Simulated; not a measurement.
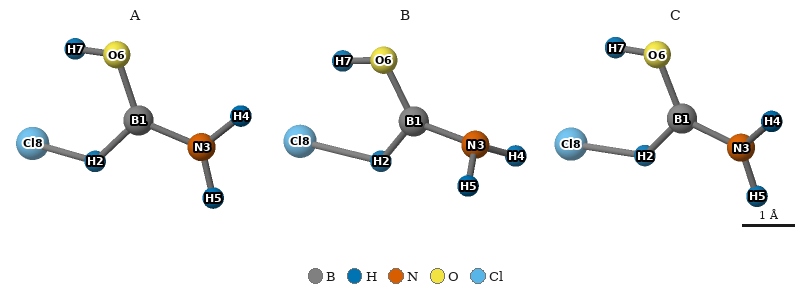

3 geometries from a converged minimum-energy path of BNH$_{4}$OCl (multiplicity 2), shuffled. Style: ball-and-stick. Shown at a tilt.

Computed with UKS PBE-D4/def2-SVP. Settings: 7 movable images; climbing image; force threshold 0.05 eV/Å; iteration limit 60; starting path through a guess of the saddle point.

Question: One of them is the converged climbing image. Which?

Answer: B. In order along the path, whose images run from 0 to 8: C (image 0, 0.00 eV), A (image 1, +0.01 eV), B (image 4, +0.46 eV). No bond forms or breaks between the ends. Among the angles between lasting bonds that change up to the highest image: B1–N3–H5 123.3° → 114.5°, B1–N3–H4 122.1° → 114.9°.

Time and hardware: of two timed runs behind this, the shorter needed 22 s of wall time and the longer 1.7 min, on 2 threads of Intel Xeon 6975P-C (Granite Rapids). The hosts were shared with other jobs. The program was a development build.
